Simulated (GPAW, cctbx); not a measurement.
# Structure factors of Ti by PBE, LDA, RPBE and r²SCAN

Ti, hexagonal, space group P6₃/mmc (No. 194), a = 2.937 Å and c = 4.645 Å. The same cell was run with PBE, LDA, RPBE and r²SCAN in GPAW, and the bars show how far three structure factors of the conventional cell lie from those by PBE. The cell and the atoms were relaxed with PBE first. Core electrons are frozen as in free atoms, for r²SCAN as in those by PBE.

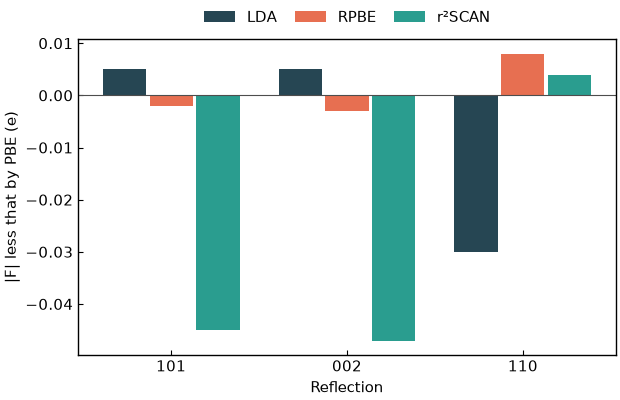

| functional | F(101) (e) | F(002) (e) | F(110) (e) |
| --- | --- | --- | --- |
| PBE | 26.205 | 30.871 | 24.398 |
| LDA | 26.210 | 30.876 | 24.368 |
| RPBE | 26.203 | 30.868 | 24.406 |
| r²SCAN | 26.160 | 30.824 | 24.402 |

The largest difference is −0.047 e, by r²SCAN on 002. For comparison, bonding itself changes |F| of 002 by −0.191 e with PBE, so the choice of functional is a small correction to it.

Values given without a source come from calculations.

Run times and hardware (Ti), on shared hosts:

| program | run | level | atoms | k-mesh | cutoff | hardware | runs | wall time |
| --- | --- | --- | --- | --- | --- | --- | --- | --- |
| GPAW | SCF and density | PBE | 2 | 9×9×5 | 450 eV | 8 MPI ranks of Arm Neoverse V1 | 1 | 5.6 s |
| cctbx | structure factors | – | – | – | – | 1 thread of Arm Neoverse V1 | 3 | 0.29 to 0.46 s each |
| GPAW | SCF and density | LDA | 2 | 9×9×5 | 450 eV | 8 MPI ranks of Arm Neoverse V1 | 1 | 5.5 s |
| GPAW | SCF and density | RPBE | 2 | 9×9×5 | 450 eV | 8 MPI ranks of Arm Neoverse V1 | 1 | 5.8 s |
| GPAW | SCF and density | r2SCAN | 2 | 9×9×5 | 450 eV | 8 MPI ranks of Arm Neoverse V1 | 1 | 9.5 s |

Each time is that of one step. Some steps read the files of earlier runs, which need not all be listed here.
